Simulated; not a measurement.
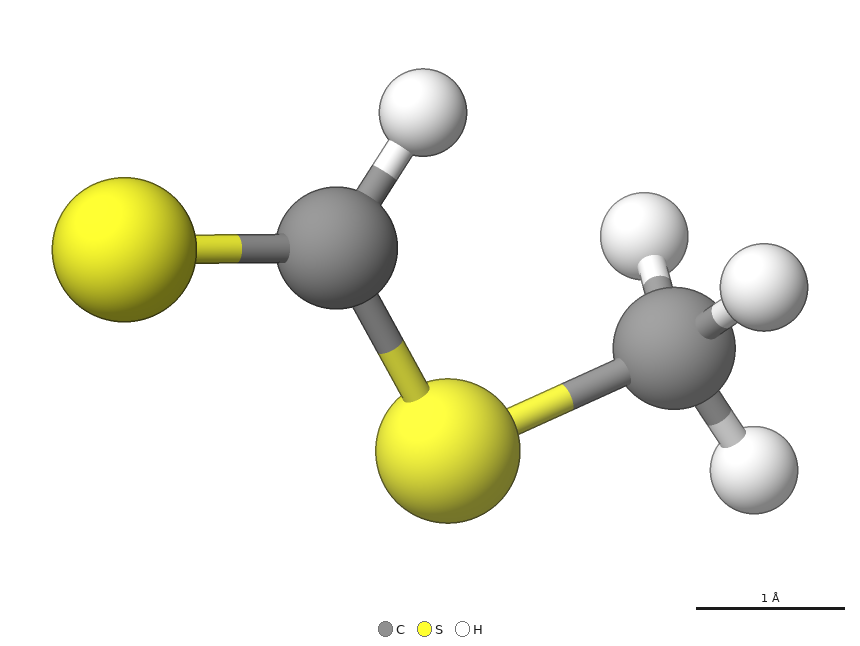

Starting geometry of the run.

Input file:

```yaml
crystal:
  periodic: [false, false, false]
  atoms:
    - {symbol: C, position_ang: [0.228710, 0.875350, 0.844124]}
    - {symbol: S, position_ang: [0.153518, 0.624394, -0.938224]}
    - {symbol: C, position_ang: [-0.242545, -1.038440, -1.048667]}
    - {symbol: S, position_ang: [-0.446314, -1.847185, -2.433443]}
    - {symbol: H, position_ang: [-0.735145, 0.667917, 1.307916]}
    - {symbol: H, position_ang: [0.475218, 1.926042, 0.996767]}
    - {symbol: H, position_ang: [1.009176, 0.260887, 1.291847]}
    - {symbol: H, position_ang: [-0.350518, -1.526164, -0.076119]}
basis:
  gaussian: {orbitals: "6-31G*"}
hamiltonian: {xc: {name: revPBE}, dispersion: d3bjatm}
md: {timestep: 1 fs, n_steps: 20, ensemble: nvt_langevin, temperature: 700, initial_velocities: maxwell_boltzmann, friction: 0.01, seed: 382}
```

It was started with:

```sh
dft run in.yaml --threads 2 --pin off --events-out ev --progress --plain --max-ram 4352MiB
```

Output (its end):

```
mean field -23803.81226040 eV, -874.7739657663 hartree, gradient 1.5e-5 eV, S^2 0.000000; 1 other end points of the search recorded, 0 dependent functions left out
the calculation of the forces begins
reference -23803.81229504 eV, -874.7739670393 hartree; 24, 24 occupied and 52, 52 virtual orbitals, 930 factors
md step    20: t =    20.00 fs  T =   700.7 K  F+E_penalty+E_count = -23804.29959738 eV  E_kin = 0.724538 eV  (29 SCF iters, 3 dispersion substeps)
Total energy: -23804.29963202 eV, -874.7918763429 hartree
Atom 0 at     0.042014     0.820358     0.821888 Å, force     3.012419     2.037211    -0.174930 eV/Å
Atom 1 at     0.207763     0.697680    -1.031665 Å, force    -0.705824    -1.166187     1.429656 eV/Å
Atom 2 at    -0.366476    -0.996427    -1.015186 Å, force     0.311428     0.464819    -0.385406 eV/Å
Atom 3 at    -0.306564    -1.903947    -2.354780 Å, force    -0.129065    -0.819203    -0.837388 eV/Å
Atom 4 at    -0.885353     0.434553     1.146426 Å, force    -1.376462    -0.413198     0.521228 eV/Å
Atom 5 at     0.183614     1.915563     1.069605 Å, force    -0.510174    -0.820513    -0.036291 eV/Å
Atom 6 at     0.926987     0.314732     1.310198 Å, force    -0.832599     0.087927    -0.384881 eV/Å
Atom 7 at    -0.753722    -1.433961    -0.065312 Å, force     0.230278     0.629146    -0.131989 eV/Å
Dipole moment:    -0.006333     0.345018     0.701165 e Å
```

The run converged.

The calculation behind this (8 atoms in its input) took 26 s on 2 threads of Arm Neoverse V1. The host was shared with other jobs. The program was a development build.
